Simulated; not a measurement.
TaP2 (3 atoms in the cell), run with an electronic-structure code.

```
crystal:
  lattice:
    - [3.18132961034, -2.886752384097e-11, 0.0]
    - [-1.590664805145, 2.75511226038, 0.0]
    - [0.0, 0.0, 5.4316850534]
  atoms:
    - { symbol: Ta, position: [0.0, 0.0, 0.0] }
    - { symbol: P, position: [0.3333333333333, 0.6666666666667, 0.3224528536] }
    - { symbol: P, position: [0.6666666666667, 0.3333333333333, 0.6775471464] }
basis:
  ecutwfc: 420
  ecutrho_ratio: 4
kpoints:
  mp_grid: { grid: [12, 12, 8] }
hamiltonian:
  xc: pbe
scf:
  occupations: { method: gaussian, width: 2.0 }
  max_iter: 50
output:
  forces: true
  stress: true
```

Launched with:
```bash
dft run input.yaml --threads 2 --pin off --max-ram 2662MiB --backend cpu --events-out ev --progress --plain --runs-dir out
```

> How does the iteration go?

Converged, in 6 iterations. The residual falls at every step. The input holds a fault (a smearing of electronvolts). The SCF closed all the same, which doesn't make the results meaningful for the real system.

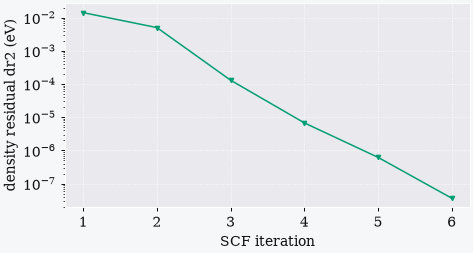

SCF iterations of a calculation: density residual dr2. The starting density is a sum of atomic densities corrected by a trained network.

Timing: the run behind this (3 atoms in its input) needed 2.7 s of wall time on 2 threads of Arm Neoverse V1, with a peak memory of 0.38 GiB. The host was shared with other jobs. The program was a development build.
